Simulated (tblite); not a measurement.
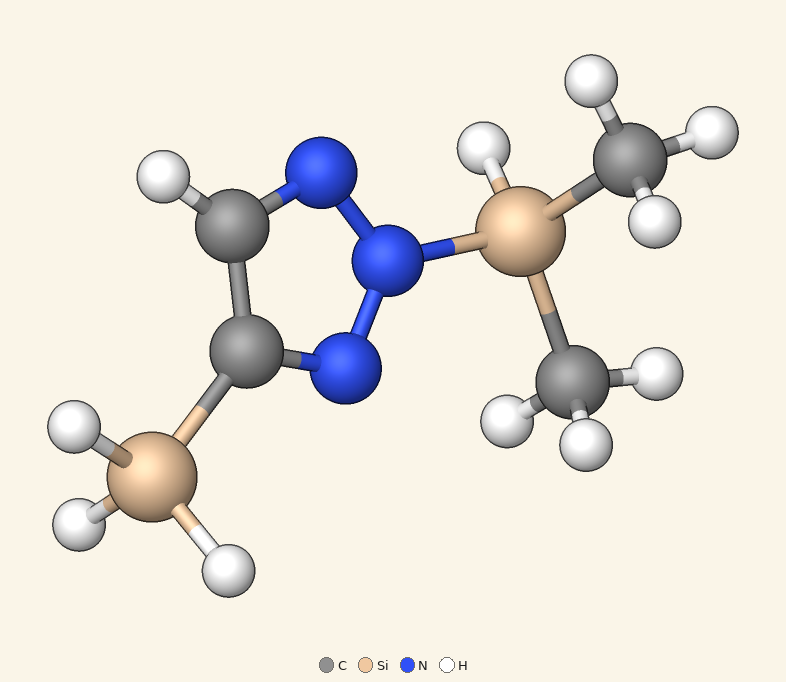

Source: calculation with tblite.

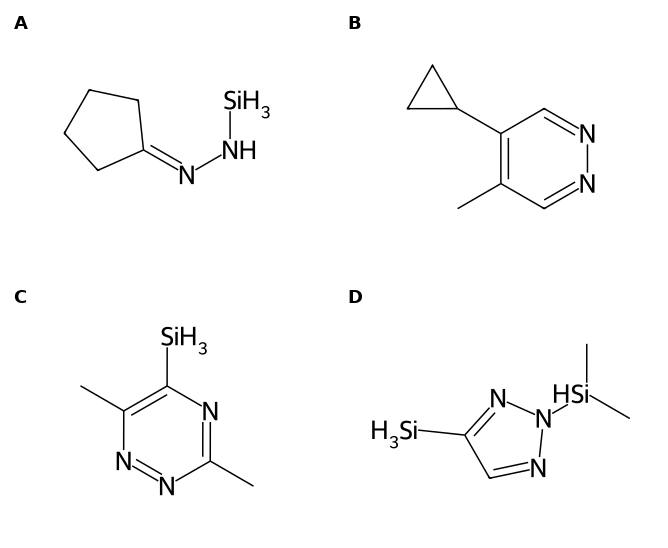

**The first picture shows one of the molecules drawn in the second. Which?**

D, `C[SiH](C)n1ncc([SiH3])n1`.
